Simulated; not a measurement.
SnAu

Input

```
crystal:
  lattice:
    - [4.322, 0.0, 0.0]
    - [-2.161, 3.7429617952, 0.0]
    - [0.0, 0.0, 5.523]
  atoms:
    - { symbol: Au, position: [0.0, 0.0, 0.0] }
    - { symbol: Au, position: [0.0, 0.0, 0.5] }
    - { symbol: Sn, position: [0.3333333333, 0.6666666667, 0.25] }
    - { symbol: Sn, position: [0.6666666667, 0.3333333333, 0.75] }
scf:
  occupations: { method: gaussian, width: 0.1 }
output:
  forces: true
  stress: true
  eigenvalues: true
  efg: {}
  bader: true
  write_density: true
  write_potential: true
  elf: true
  volumetric_format: npy
kpoints:
  mp_grid: { grid: [12, 12, 8] }
hamiltonian:
  xc: lda
```

Launched as:

```sh
dft run input.yaml --threads 8 --pin off --max-ram 20480MiB --backend cpu --events-out ev --progress --plain --runs-dir out
```

Below, planes, directions and counts refer to the conventional cell (a = 4.32 Å, b = 4.32 Å, c = 5.52 Å, α = 90.00°, β = 90.00°, γ = 120.00°).

Space group P6₃/mmc; a generated structure, not necessarily the stable one.

Level of theory: DFT LDA, scalar-relativistic, plane waves, PAW.

**Predict the valence pseudo-density and electron localisation function between the atoms.**

Au–Au (2.76 Å): ρ is about 0.36 e/Å³ halfway; the ELF is about 0.25 at the midpoint: no localised pair shows between them.
Sn–Au (2.85 Å): ρ at the midpoint is about 0.31 e/Å³; the ELF is about 0.35 at the midpoint.
Bader's partition of the density gives Au −0.67 and Sn +0.67 e.

**Does the calculation make it a metal, or give it a gap?**

It is metallic or semimetallic at this level of theory: no gap opens.

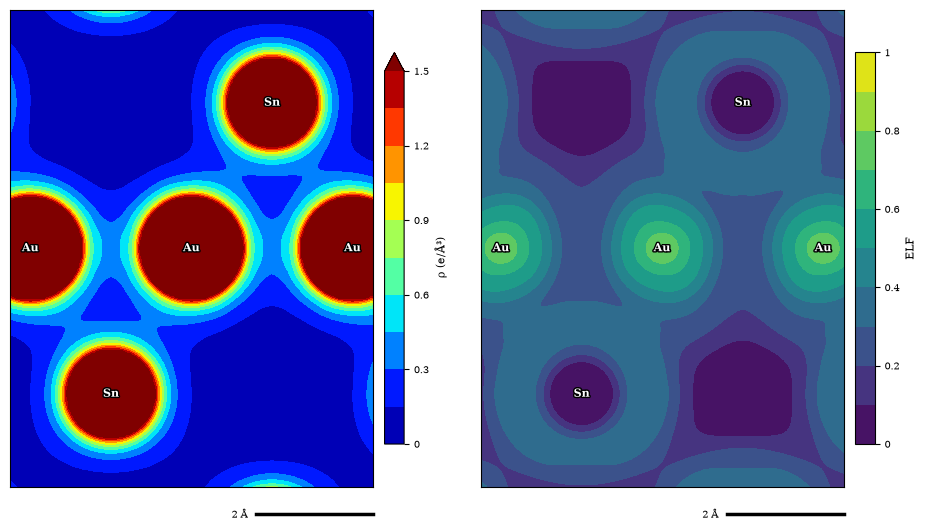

Computed valence pseudo-density and electron localisation function on the (110) plane of the conventional cell, in this order. 

In a PAW calculation such maps are meaningful between the atoms, not at the nuclei.

Time and hardware: the LDA single point behind this (4 atoms in its input) needed 6.5 s (wall time) on 8 threads of Arm Neoverse V1, with a peak memory of 0.71 GiB. The host was shared, and the program was a development build.
